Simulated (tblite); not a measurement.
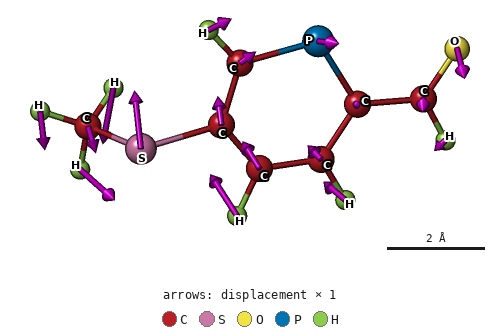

This is a relaxation of C$_{7}$H$_{7}$OPS. The starting structure is drawn; purple arrows show the displacements, at their true length. The two geometries are superimposed by the best rigid fit.

The picture is a ball-and-stick view, seen at a tilt.

Theory: tblite, GFN2-xTB geometry optimisation, gas phase. 

Question: Describe the change and its energy.

Answer: After 158 geometry steps the energy has fallen by 0.869 eV. The atom that moves furthest after the best rigid fit is an H atom (1.42 Å). By element the largest moves are H 1.42 Å, S 1.26 Å, O 0.89 Å, C 0.80 Å, P 0.63 Å. Among the contacts that change: C–O 1.255 → 1.209 Å, C–H 1.124 → 1.086 Å, C–S 1.795 → 1.764 Å, C–C 1.354 → 1.378 Å. Bond angles that change, for instance: C–P–C 111.6° → 99.0°, C–C–P 115.3° → 126.7°, C–C–P 114.3° → 124.9°. Among other motions, torsion angles change about C–S by about 90°, C–S by about 35°.

Timing: the GFN2-xTB geometry optimisation behind this (17 atoms in its input) needed 1.4 s on one thread of Arm Neoverse V1, with a peak memory of 0.18 GiB. The host was shared with other jobs, which can slow a run.
